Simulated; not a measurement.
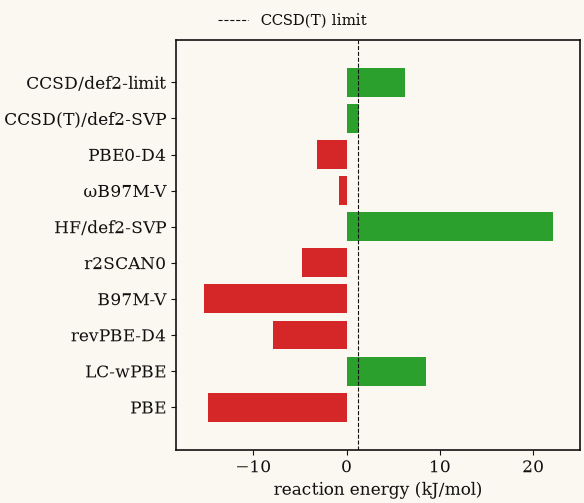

Electronic reaction energy of C₂H₇BSi (B1CC[SiH2]1) → C₂H₇BSi (CB1C[SiH2]1) (SMILES in brackets) at several levels (functionals in def2-TZVPP unless a basis is named), isolated molecules at PBE0-D4 triple-zeta geometries, minima by their frequencies, no zero-point or thermal terms. The line is frozen-core CCSD(T) at the basis limit (MP2 extrapolated from triple and quadruple zeta, plus CCSD(T) less MP2 in a smaller set). No dispersion term is added to r2SCAN0, LC-wPBE and PBE. The distance of CCSD(T)/def2-SVP and HF/def2-SVP to the limit includes basis error.

What do zero-point energy and temperature add?

Answer. Zero-point change −1.1 kJ/mol; at 298.15 K and 1 bar the CCSD(T) limit plus thermal terms gives an enthalpy of reaction of 2.8 and a free energy of −4.0 kJ/mol (harmonic PBE0-D4 modes, ideal gas).

What range do the values span, the line included?

Answer. From −15.3 kJ/mol (B97M-V) to 22.1 kJ/mol (HF/def2-SVP).
